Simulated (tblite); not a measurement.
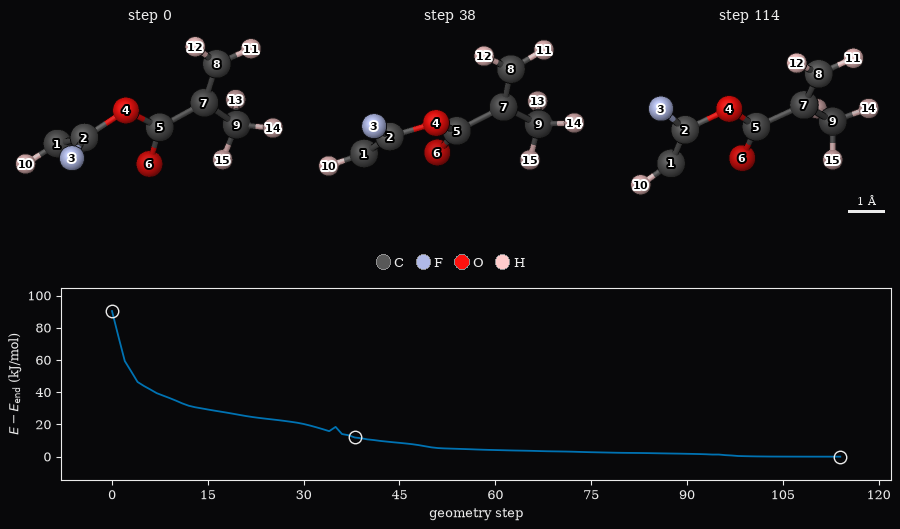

Frames of a relaxation of C$_{6}$H$_{6}$FO$_{2}$ (multiplicity 2), marked on the history of the run. A ball-and-stick model, seen from a free direction.

Method: GFN2-xTB geometry optimisation, gas phase in tblite 0.8.0. 

**Describe the path.**

The largest move after the best rigid fit is that of F3, 1.46 Å. By element the largest moves are F 1.46 Å, H 0.73 Å, C 0.71 Å, O 0.33 Å. Some distances before and after: O4–C5 1.409 → 1.336 Å, C9–H13 1.133 → 1.089 Å, C1–C2 1.327 → 1.293 Å, C5–O6 1.245 → 1.214 Å. Bond angles that change, for instance: C2–C1–H10 121.4° → 139.1°, F3–C2–O4 121.2° → 107.9°, C1–C2–F3 119.9° → 128.0°. Groups turn about C2–O4 by about 60°, C7–C9 by about 40°. After 114 geometry steps the energy has fallen by 90.4 kJ/mol. The run took 0.56 s on 1 thread of Arm Neoverse V2, on a shared host. From step 0 to 38: F3 moves most (0.91 Å), energy −78.5 kJ/mol. From step 38 to 114: F3 moves most (0.72 Å), energy −11.9 kJ/mol.

```
step  E − E(0), kJ/mol
   0              0.00
   1            -15.74
   2            -31.01
   3            -37.45
   4            -44.01
   5            -46.51
   6            -48.69
   7            -50.96
   8            -52.48
   9            -53.99
  10            -55.59
  15            -61.11
  21            -65.18
  26            -67.69
  32            -72.17
  37            -77.07
  43            -81.03
  48            -83.21
  54            -85.50
  59            -86.17
  65            -86.71
  70            -87.14
  76            -87.70
  81            -88.04
  87            -88.39
  92            -88.77
  98            -89.96
 103            -90.30
 109            -90.36
 114            -90.38
```
